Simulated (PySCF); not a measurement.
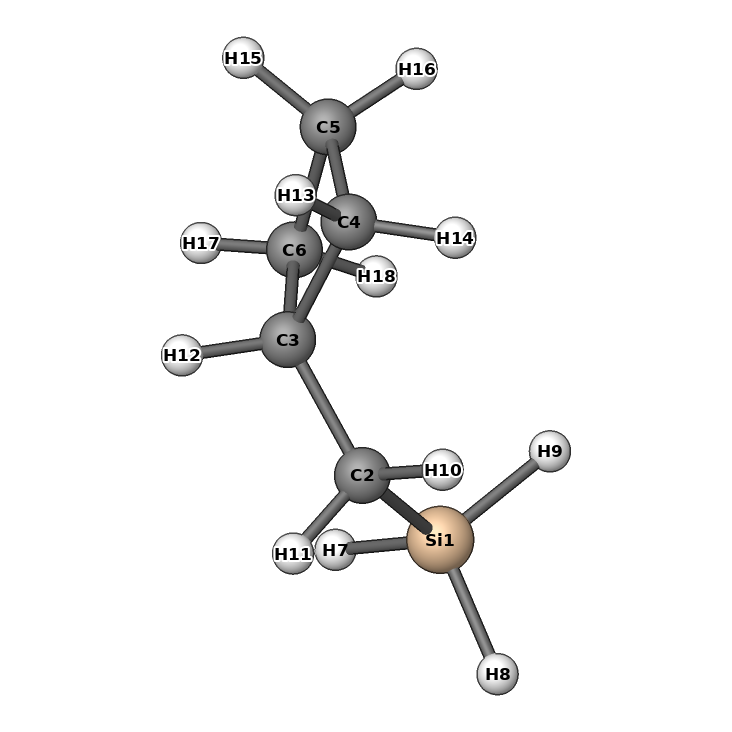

The questions are on isotropic NMR shieldings of the H atoms. Geometry: an image of a reaction path computed with GFN2-xTB, not a minimum. Properties computed with GIAO PBE0/pcSseg-1 NMR shielding, non-relativistic, gas phase (PySCF 2.14.0).

### Which H atom is the most shielded (lowest chemical shift)?

H10 (30.93 ppm).

### Which H atom is the least shielded (highest chemical shift)?

H9 (27.63 ppm).

### How wide is the range of H shifts?

3.30 ppm.

List the isotropic NMR shieldings of the H atoms.

```tsv
atom	σ (ppm)
H7	27.98
H8	27.96
H9	27.63
H10	30.93
H11	30.30
H12	29.03
H13	29.23
H14	30.10
H15	29.79
H16	29.84
H17	29.57
H18	29.74
```

Timing: the PBE0/pcSseg-1 NMR shielding run behind this (18 atoms in its input) took 23 s of wall time on one thread of Intel Xeon Platinum 8488C, with a peak memory of 0.79 GiB. The host was shared, so the time is rough.
